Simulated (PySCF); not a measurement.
# H₂O: NMR shieldings

Aim: compute the NMR shieldings of H₂O (`O`).

Computed with PySCF 2.14.0 and routines of our own; the level stands in each step. Atoms count from 0.

## (1) The starting structure

3 atoms, charge 0, multiplicity 1; geometry from: GFN2-xTB.

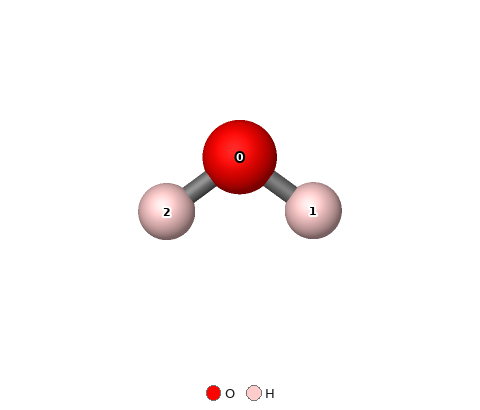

The starting geometry (oxygen red, hydrogen pink).

## (2) NMR shieldings: PBE0/pcJ-1, spin–orbit

What the job is given:

```
{"job": {"xc": "PBE0", "basis": {"default": "pcJ-1"}, "rel": "so", "kind": "hnmr"}, "charge": 0, "multiplicity": 1}
O      0.004291     0.378521    -0.002555
H     -0.768585    -0.189524    -0.011120
H      0.775774    -0.191535     0.001121
```

Level: PBE0/pcJ-1 GIAO NMR shielding, X2C with spin-orbit coupling, screened-nuclear two-electron part, Gaussian nuclei, gas phase.

The run is started by

```console
$ OMP_NUM_THREADS=1 python heavy_run.py task.json out
```

One launch serves the whole session: the jobs run in the order shown.

Log:

```text
spin-free SCF
coarse grid: 2328 points
cycle   1  E = -76.3059309177  dE = -6.774e-03  |g| = 6.608e-01  |ddm| = 9.804e-01
cycle   2  E = -76.2546552884  dE =  5.128e-02  |g| = 8.728e-01  |ddm| = 7.122e-01
cycle   3  E = -76.3809544844  dE = -1.263e-01  |g| = 2.395e-02  |ddm| = 4.104e-01
cycle   4  E = -76.3810392607  dE = -8.478e-05  |g| = 3.597e-03  |ddm| = 9.695e-03
cycle   5  E = -76.3810409066  dE = -1.646e-06  |g| = 2.724e-04  |ddm| = 1.496e-03
final grid: 21952 points
cycle   6  E = -76.3956587077  dE = -4.331e-05  |g| = 3.769e-03  |ddm| = 5.933e-03
cycle   7  E = -76.3956577204  dE =  9.873e-07  |g| = 4.036e-03  |ddm| = 3.012e-03
cycle   8  E = -76.3956601659  dE = -2.445e-06  |g| = 4.824e-04  |ddm| = 1.915e-03
cycle   9  E = -76.3956602035  dE = -3.765e-08  |g| = 9.237e-06  |ddm| = 2.142e-04
cycle  10  E = -76.3956602035  dE = -1.674e-11  |g| = 6.842e-07  |ddm| = 5.696e-06
converged SCF energy = -76.3956602035
two-component SCF
cycle   1  E = -76.3956592484  dE = -7.640e+01  |FDS-SDF| = 8.269e-03
cycle   2  E = -76.3956625278  dE = -3.279e-06  |FDS-SDF| = 4.948e-04
cycle   3  E = -76.3956626426  dE = -1.148e-07  |FDS-SDF| = 9.526e-05
cycle   4  E = -76.3956626501  dE = -7.412e-09  |FDS-SDF| = 8.438e-06
converged, E = -76.3956626501

Field gradients (au) and densities at the nuclei (bohr^-3)
atom        Vxx        Vyy        Vzz        centre      nuclear mean
  0 O      0.1302     1.7706    -1.9008        310.868        310.857
  1 H     -0.2036    -0.2724     0.4760          0.469          0.469
  2 H     -0.2036    -0.2723     0.4759          0.469          0.469

Core orbital energies (eV)
atom   shell        mean    spread

Shielding tensors (ppm)
atom      isotropic    diamagn.    paramagn.     s11        s22        s33       span
  0 O       341.44      385.87      -44.44     318.70     344.58     361.03      42.32
  1 H        31.03       30.12        0.91      23.74      25.17      44.17      20.43
  2 H        31.03       30.12        0.91      23.74      25.17      44.17      20.43
```

Run time: 1 s. Hardware: 1 thread of Arm Neoverse V2, shared host; peak memory 0.28 GiB.

In short:

| quantity | value |
| --- | --- |
| energy from spin-orbit coupling | 0.0000 Eh |

## (3) NMR shieldings: PBE0/pcJ-1, spin–orbit

What the job is given:

```
{"job": {"xc": "PBE0", "basis": {"default": "pcJ-1"}, "rel": "so", "snso": false, "kind": "hnmr"}, "charge": 0, "multiplicity": 1}
O      0.004291     0.378521    -0.002555
H     -0.768585    -0.189524    -0.011120
H      0.775774    -0.191535     0.001121
```

With the program's defaults for keys left out, this is: PBE0/pcJ-1 GIAO NMR shielding, X2C with spin-orbit coupling, one-electron part alone, Gaussian nuclei, gas phase.

Log:

```text
spin-free SCF
coarse grid: 2328 points
cycle   1  E = -76.3059309177  dE = -6.774e-03  |g| = 6.608e-01  |ddm| = 9.804e-01
cycle   2  E = -76.2546552884  dE =  5.128e-02  |g| = 8.728e-01  |ddm| = 7.122e-01
cycle   3  E = -76.3809544844  dE = -1.263e-01  |g| = 2.395e-02  |ddm| = 4.104e-01
cycle   4  E = -76.3810392607  dE = -8.478e-05  |g| = 3.597e-03  |ddm| = 9.695e-03
cycle   5  E = -76.3810409066  dE = -1.646e-06  |g| = 2.724e-04  |ddm| = 1.496e-03
final grid: 21952 points
cycle   6  E = -76.3956587077  dE = -4.331e-05  |g| = 3.769e-03  |ddm| = 5.933e-03
cycle   7  E = -76.3956577204  dE =  9.873e-07  |g| = 4.036e-03  |ddm| = 3.012e-03
cycle   8  E = -76.3956601659  dE = -2.445e-06  |g| = 4.824e-04  |ddm| = 1.915e-03
cycle   9  E = -76.3956602035  dE = -3.765e-08  |g| = 9.237e-06  |ddm| = 2.142e-04
cycle  10  E = -76.3956602035  dE = -1.674e-11  |g| = 6.842e-07  |ddm| = 5.696e-06
converged SCF energy = -76.3956602035
two-component SCF
cycle   1  E = -76.3956585449  dE = -7.640e+01  |FDS-SDF| = 1.100e-02
cycle   2  E = -76.3956644010  dE = -5.856e-06  |FDS-SDF| = 6.673e-04
cycle   3  E = -76.3956646144  dE = -2.134e-07  |FDS-SDF| = 1.303e-04
cycle   4  E = -76.3956646284  dE = -1.397e-08  |FDS-SDF| = 1.174e-05
converged, E = -76.3956646284

Field gradients (au) and densities at the nuclei (bohr^-3)
atom        Vxx        Vyy        Vzz        centre      nuclear mean
  0 O      0.1302     1.7706    -1.9008        310.868        310.857
  1 H     -0.2036    -0.2724     0.4760          0.469          0.469
  2 H     -0.2036    -0.2723     0.4759          0.469          0.469

Core orbital energies (eV)
atom   shell        mean    spread

Shielding tensors (ppm)
atom      isotropic    diamagn.    paramagn.     s11        s22        s33       span
  0 O       341.53      385.89      -44.36     318.94     344.52     361.12      42.18
  1 H        31.06       30.12        0.93      23.77      25.22      44.18      20.41
  2 H        31.05       30.12        0.94      23.77      25.22      44.18      20.41
```

It took 0.94 s on 1 thread of Arm Neoverse V2, shared host; peak memory 0.29 GiB.

From this job:

| quantity | value |
| --- | --- |
| energy from spin-orbit coupling | 0.0000 Eh |

## (4) NMR shieldings: PBE0/pcJ-1, spin-free

What the job is given:

```
{"job": {"xc": "PBE0", "basis": {"default": "pcJ-1"}, "rel": "sf", "kind": "hnmr"}, "charge": 0, "multiplicity": 1}
O      0.004291     0.378521    -0.002555
H     -0.768585    -0.189524    -0.011120
H      0.775774    -0.191535     0.001121
```

With the program's defaults for keys left out, this is: PBE0/pcJ-1 GIAO NMR shielding, spin-free X2C, Gaussian nuclei, gas phase.

Log:

```text
spin-free SCF
coarse grid: 2328 points
cycle   1  E = -76.3059309177  dE = -6.774e-03  |g| = 6.608e-01  |ddm| = 9.804e-01
cycle   2  E = -76.2546552884  dE =  5.128e-02  |g| = 8.728e-01  |ddm| = 7.122e-01
cycle   3  E = -76.3809544844  dE = -1.263e-01  |g| = 2.395e-02  |ddm| = 4.104e-01
cycle   4  E = -76.3810392607  dE = -8.478e-05  |g| = 3.597e-03  |ddm| = 9.695e-03
cycle   5  E = -76.3810409066  dE = -1.646e-06  |g| = 2.724e-04  |ddm| = 1.496e-03
final grid: 21952 points
cycle   6  E = -76.3956587077  dE = -4.331e-05  |g| = 3.769e-03  |ddm| = 5.933e-03
cycle   7  E = -76.3956577204  dE =  9.873e-07  |g| = 4.036e-03  |ddm| = 3.012e-03
cycle   8  E = -76.3956601659  dE = -2.445e-06  |g| = 4.824e-04  |ddm| = 1.915e-03
cycle   9  E = -76.3956602035  dE = -3.765e-08  |g| = 9.237e-06  |ddm| = 2.142e-04
cycle  10  E = -76.3956602035  dE = -1.674e-11  |g| = 6.842e-07  |ddm| = 5.696e-06
converged SCF energy = -76.3956602035
check of the scalar solution
cycle   1  E = -76.3956602035  dE = -7.640e+01  |FDS-SDF| = 6.842e-07
cycle   2  E = -76.3956602035  dE = -1.279e-13  |FDS-SDF| = 2.292e-07
converged, E = -76.3956602035

Field gradients (au) and densities at the nuclei (bohr^-3)
atom        Vxx        Vyy        Vzz        centre      nuclear mean
  0 O      0.1302     1.7706    -1.9008        310.868        310.857
  1 H     -0.2036    -0.2724     0.4760          0.469          0.469
  2 H     -0.2036    -0.2723     0.4759          0.469          0.469

Core orbital energies (eV)
atom   shell        mean    spread

Shielding tensors (ppm)
atom      isotropic    diamagn.    paramagn.     s11        s22        s33       span
  0 O       338.25      388.03      -49.78     315.08     341.83     357.84      42.76
  1 H        30.97       30.12        0.85      23.67      25.06      44.17      20.50
  2 H        30.97       30.12        0.85      23.67      25.06      44.17      20.50
```

Run time: 0.49 s. Hardware: 1 thread of Arm Neoverse V2, shared host; peak memory 0.29 GiB.

## (5) NMR shieldings: PBE0/pcJ-1, spin-free

What the job is given:

```
{"job": {"xc": "PBE0", "basis": {"default": "pcJ-1"}, "rel": "sf", "two": true, "kind": "hnmr"}, "charge": 0, "multiplicity": 1}
O      0.004291     0.378521    -0.002555
H     -0.768585    -0.189524    -0.011120
H      0.775774    -0.191535     0.001121
```

With the program's defaults for keys left out, this is: PBE0/pcJ-1 GIAO NMR shielding, X2C without spin-orbit coupling but with the spin-dependent field terms, Gaussian nuclei, gas phase.

Log:

```text
spin-free SCF
coarse grid: 2328 points
cycle   1  E = -76.3059309177  dE = -6.774e-03  |g| = 6.608e-01  |ddm| = 9.804e-01
cycle   2  E = -76.2546552884  dE =  5.128e-02  |g| = 8.728e-01  |ddm| = 7.122e-01
cycle   3  E = -76.3809544844  dE = -1.263e-01  |g| = 2.395e-02  |ddm| = 4.104e-01
cycle   4  E = -76.3810392607  dE = -8.478e-05  |g| = 3.597e-03  |ddm| = 9.695e-03
cycle   5  E = -76.3810409066  dE = -1.646e-06  |g| = 2.724e-04  |ddm| = 1.496e-03
final grid: 21952 points
cycle   6  E = -76.3956587077  dE = -4.331e-05  |g| = 3.769e-03  |ddm| = 5.933e-03
cycle   7  E = -76.3956577204  dE =  9.873e-07  |g| = 4.036e-03  |ddm| = 3.012e-03
cycle   8  E = -76.3956601659  dE = -2.445e-06  |g| = 4.824e-04  |ddm| = 1.915e-03
cycle   9  E = -76.3956602035  dE = -3.765e-08  |g| = 9.237e-06  |ddm| = 2.142e-04
cycle  10  E = -76.3956602035  dE = -1.674e-11  |g| = 6.842e-07  |ddm| = 5.696e-06
converged SCF energy = -76.3956602035
two-component SCF
cycle   1  E = -76.3956602035  dE = -7.640e+01  |FDS-SDF| = 6.842e-07
cycle   2  E = -76.3956602035  dE = -3.268e-13  |FDS-SDF| = 2.292e-07
converged, E = -76.3956602035

Field gradients (au) and densities at the nuclei (bohr^-3)
atom        Vxx        Vyy        Vzz        centre      nuclear mean
  0 O      0.1302     1.7706    -1.9008        310.868        310.857
  1 H     -0.2036    -0.2724     0.4760          0.469          0.469
  2 H     -0.2036    -0.2723     0.4759          0.469          0.469

Core orbital energies (eV)
atom   shell        mean    spread

Shielding tensors (ppm)
atom      isotropic    diamagn.    paramagn.     s11        s22        s33       span
  0 O       341.26      385.85      -44.59     318.17     344.77     360.83      42.66
  1 H        30.96       30.12        0.85      23.67      25.05      44.17      20.50
  2 H        30.96       30.11        0.85      23.67      25.05      44.16      20.50
```

Run time: 0.84 s. Hardware: 1 thread of Arm Neoverse V2, shared host; peak memory 0.29 GiB.

## (6) NMR shieldings: PBE0/pcJ-1, non-relativistic

What the job is given:

```
{"job": {"xc": "PBE0", "basis": {"default": "pcJ-1"}, "rel": "nr", "kind": "hnmr"}, "charge": 0, "multiplicity": 1}
O      0.004291     0.378521    -0.002555
H     -0.768585    -0.189524    -0.011120
H      0.775774    -0.191535     0.001121
```

Level: PBE0/pcJ-1 GIAO NMR shielding, non-relativistic, Gaussian nuclei, gas phase.

Log:

```text
non-relativistic SCF
coarse grid: 2328 points
cycle   1  E = -76.2550607498  dE = -7.937e-03  |g| = 6.534e-01  |ddm| = 9.807e-01
cycle   2  E = -76.2051626124  dE =  4.990e-02  |g| = 8.635e-01  |ddm| = 7.052e-01
cycle   3  E = -76.3287539874  dE = -1.236e-01  |g| = 2.375e-02  |ddm| = 4.052e-01
cycle   4  E = -76.3288364740  dE = -8.249e-05  |g| = 3.701e-03  |ddm| = 9.581e-03
cycle   5  E = -76.3288382314  dE = -1.757e-06  |g| = 2.649e-04  |ddm| = 1.526e-03
final grid: 21952 points
cycle   6  E = -76.3430605364  dE = -4.217e-05  |g| = 3.697e-03  |ddm| = 5.905e-03
cycle   7  E = -76.3430595915  dE =  9.449e-07  |g| = 3.957e-03  |ddm| = 2.957e-03
cycle   8  E = -76.3430619432  dE = -2.352e-06  |g| = 4.724e-04  |ddm| = 1.878e-03
cycle   9  E = -76.3430619793  dE = -3.610e-08  |g| = 9.210e-06  |ddm| = 2.097e-04
cycle  10  E = -76.3430619793  dE = -1.664e-11  |g| = 7.364e-07  |ddm| = 5.678e-06
converged SCF energy = -76.3430619793
check of the scalar solution
cycle   1  E = -76.3430619793  dE = -7.634e+01  |FDS-SDF| = 7.364e-07
cycle   2  E = -76.3430619793  dE = -1.279e-13  |FDS-SDF| = 2.316e-07
converged, E = -76.3430619793

Field gradients (au) and densities at the nuclei (bohr^-3)
atom        Vxx        Vyy        Vzz        centre      nuclear mean
  0 O      0.1273     1.7696    -1.8969        308.289        308.276
  1 H     -0.2039    -0.2726     0.4764          0.469          0.469
  2 H     -0.2038    -0.2725     0.4763          0.469          0.469

Core orbital energies (eV)
atom   shell        mean    spread

Shielding tensors (ppm)
atom      isotropic    diamagn.    paramagn.     s11        s22        s33       span
  0 O       338.30      387.96      -49.65     315.17     341.65     358.10      42.93
  1 H        30.97       30.13        0.84      23.67      25.04      44.19      20.53
  2 H        30.97       30.13        0.84      23.66      25.04      44.19      20.52
```

It took 0.46 s on 1 thread of Arm Neoverse V2, shared host; peak memory 0.29 GiB.

## (7) NMR shieldings: GIAO PBE0/pcJ-1, non-relativistic

What the job is given:

```
{"job": {"xc": "PBE0", "basis": {"default": "pcJ-1"}, "rel": "ecp", "pop": false, "kind": "hnmr"}, "charge": 0, "multiplicity": 1}
O      0.004291     0.378521    -0.002555
H     -0.768585    -0.189524    -0.011120
H      0.775774    -0.191535     0.001121
```

With the program's defaults for keys left out, this is: GIAO PBE0/pcJ-1 NMR shielding, scalar-relativistic core potentials on the heavy atoms, no spin-orbit coupling, gas phase.

Log:

```text
coarse grid: 2328 points
cycle   1  E = -76.2550738545  dE = -7.937e-03  |g| = 6.534e-01  |ddm| = 9.807e-01
cycle   2  E = -76.2051756492  dE =  4.990e-02  |g| = 8.635e-01  |ddm| = 7.052e-01
cycle   3  E = -76.3287671629  dE = -1.236e-01  |g| = 2.375e-02  |ddm| = 4.052e-01
cycle   4  E = -76.3288496496  dE = -8.249e-05  |g| = 3.701e-03  |ddm| = 9.581e-03
cycle   5  E = -76.3288514070  dE = -1.757e-06  |g| = 2.649e-04  |ddm| = 1.526e-03
final grid: 21952 points
cycle   6  E = -76.3430737526  dE = -4.217e-05  |g| = 3.697e-03  |ddm| = 5.905e-03
cycle   7  E = -76.3430728076  dE =  9.449e-07  |g| = 3.957e-03  |ddm| = 2.957e-03
cycle   8  E = -76.3430751593  dE = -2.352e-06  |g| = 4.724e-04  |ddm| = 1.878e-03
cycle   9  E = -76.3430751954  dE = -3.610e-08  |g| = 9.210e-06  |ddm| = 2.097e-04
cycle  10  E = -76.3430751954  dE = -1.704e-11  |g| = 7.364e-07  |ddm| = 5.678e-06
converged SCF energy = -76.3430751954

GIAO shielding tensors (ppm)
atom      isotropic    diamagn.    paramagn.     s11        s22        s33       span
  0 O      338.304     387.956     -49.652    315.170    341.648    358.095     42.926
  1 H       30.967      30.130       0.836     23.665     25.044     44.191     20.526
  2 H       30.966      30.127       0.839     23.664     25.044     44.189     20.525
```

Wall time 0.36 s (1 thread of Arm Neoverse V2, shared host); peak memory 0.29 GiB.

No atom here is heavy enough for this basis to carry a core potential, so the run is all-electron and non-relativistic.

## (8) Shieldings side by side

| run | O0 | H1 | H2 | time |
| --- | --- | --- | --- | --- |
| step 2, PBE0/pcJ-1, spin–orbit | 341.4 | 31.0 | 31.0 | 1 s |
| step 3, PBE0/pcJ-1, spin–orbit (one-electron part alone) | 341.5 | 31.1 | 31.1 | 0.94 s |
| step 4, PBE0/pcJ-1, spin-free | 338.3 | 31.0 | 31.0 | 0.49 s |
| step 5, PBE0/pcJ-1, spin-free with spin-dependent field terms | 341.3 | 31.0 | 31.0 | 0.84 s |
| step 6, PBE0/pcJ-1, non-relativistic | 338.3 | 31.0 | 31.0 | 0.46 s |
| step 7, GIAO PBE0/pcJ-1, non-relativistic | 338.3 | 31.0 | 31.0 | 0.36 s |

## (9) Results

| quantity | value |
| --- | --- |
| energy from spin-orbit coupling (step 2, PBE0/pcJ-1, spin–orbit) | 0.0000 Eh |
| shieldings (step 2, PBE0/pcJ-1, spin–orbit) | O0 341.4, H1 31.0, H2 31.0 ppm |
| energy from spin-orbit coupling (step 3, PBE0/pcJ-1, spin–orbit (one-electron part alone)) | 0.0000 Eh |
| shieldings (step 3, PBE0/pcJ-1, spin–orbit (one-electron part alone)) | O0 341.5, H1 31.1, H2 31.1 ppm |
| shieldings (step 4, PBE0/pcJ-1, spin-free) | O0 338.3, H1 31.0, H2 31.0 ppm |
| shieldings (step 5, PBE0/pcJ-1, spin-free with spin-dependent field terms) | O0 341.3, H1 31.0, H2 31.0 ppm |
| shieldings (step 6, PBE0/pcJ-1, non-relativistic) | O0 338.3, H1 31.0, H2 31.0 ppm |
| shieldings (step 7, GIAO PBE0/pcJ-1, non-relativistic) | O0 338.3, H1 31.0, H2 31.0 ppm |

**Reading.** In step 2, O0 has the widest tensor, 42 ppm. O0 moves most between the runs, by 3 ppm; the labels say what changes from run to run.
